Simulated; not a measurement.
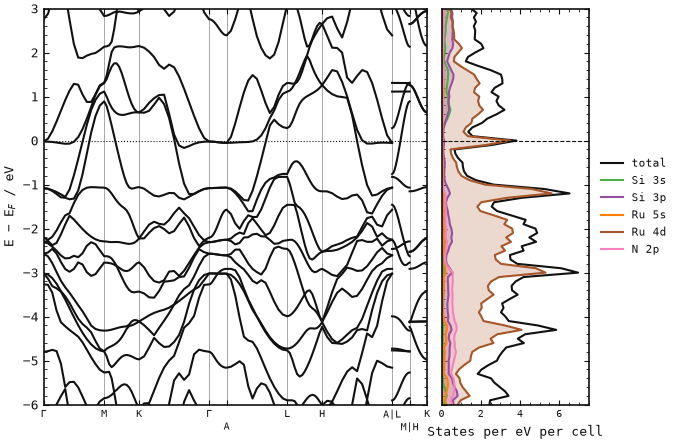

Band structure and density of states of Si2Ru2N, space group P-3m1 (No. 164), 5 atoms in the cell. Method: DFT PBE, scalar-relativistic, plane waves, PAW, no spin polarisation, 18×18×6 k mesh, 420 eV cutoff. Energies are counted from the Fermi level. The partial curves are projected on Löwdin-orthogonalised atomic shells.

A metal: bands cross the Fermi level along this path. At K the nearest levels lie 1.06 eV below and 0.64 eV above the Fermi level. The density of states at the Fermi level isn't well fixed here: it changes fast, and within 0.3 eV it runs from 0.66 to 3.8 per eV and cell.

The structure is an invented one, so it need not be a known or stable phase. The electron count is odd and the run has no spin polarisation, so a magnetic state may lie lower.

The PBE single point behind this (5 atoms in its input) took 3.8 min of wall time on one thread of Intel Xeon at 2.5 GHz (Skylake/Cascade Lake), with a peak memory of 0.73 GiB. The host was shared, so the time is rough. The program was a development build.
